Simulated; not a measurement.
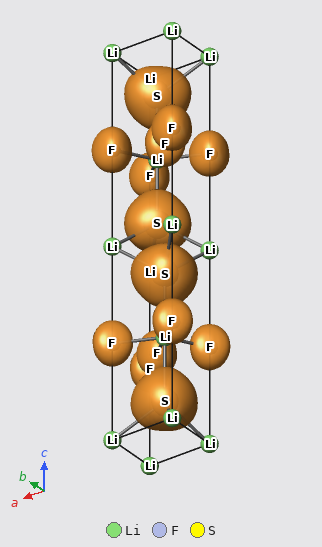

The picture shows: LiSF. Isosurface of the electron localisation function at 0.7 (orange), seen at an oblique angle. Core shells are left out. Sticks mark near contacts.

Space group P6₃/mmc; built by placing these elements on a known structure type; not relaxed (largest force 1.2 eV/Å).

Level of theory: DFT, PAW plane waves, PBE.

```cif
data_structure
_symmetry_space_group_name_H-M 'P 1'
_symmetry_Int_Tables_number 1
_cell_length_a 3.6892
_cell_length_b 3.6892
_cell_length_c 15.1800
_cell_angle_alpha 90.000
_cell_angle_beta 90.000
_cell_angle_gamma 120.000
_cell_volume 178.92
loop_
_atom_site_label
_atom_site_type_symbol
_atom_site_fract_x
_atom_site_fract_y
_atom_site_fract_z
_atom_site_occupancy
Li1 Li 0.33333 0.66667 0.25000 1
Li2 Li 0.66667 0.33333 0.75000 1
F1 F 0.33333 0.66667 0.75000 1
F2 F 0.66667 0.33333 0.25000 1
S1 S 0.33333 0.66667 0.08523 1
S2 S 0.66667 0.33333 0.58523 1
S3 S 0.33333 0.66667 0.41477 1
S4 S 0.66667 0.33333 0.91477 1
F3 F 0.00000 0.00000 0.25000 1
F4 F 0.00000 0.00000 0.75000 1
Li3 Li 0.00000 0.00000 0.00000 1
Li4 Li 0.00000 0.00000 0.50000 1
```

Where are the electrons localised?

The surface consists of four regions wrapped around F (the valence shell of each) and four regions wrapped around S (the valence shell of each), counted in one cell of 12 atoms. Regions shared between cells count once.

Values along some short contacts:
Li–F (2.13 Å): the ELF is about 0.25 at the midpoint; no shared electron pair shows on this line. Li–S (2.49 Å): the ELF peaks at about 0.90 in the valence shell of S, 0.9 Å from its nucleus, and is about 0.75 at the midpoint.

Timing: the run behind this (12 atoms in its input) took 62 s of wall time on one thread (processor not recorded). The program was a development build.
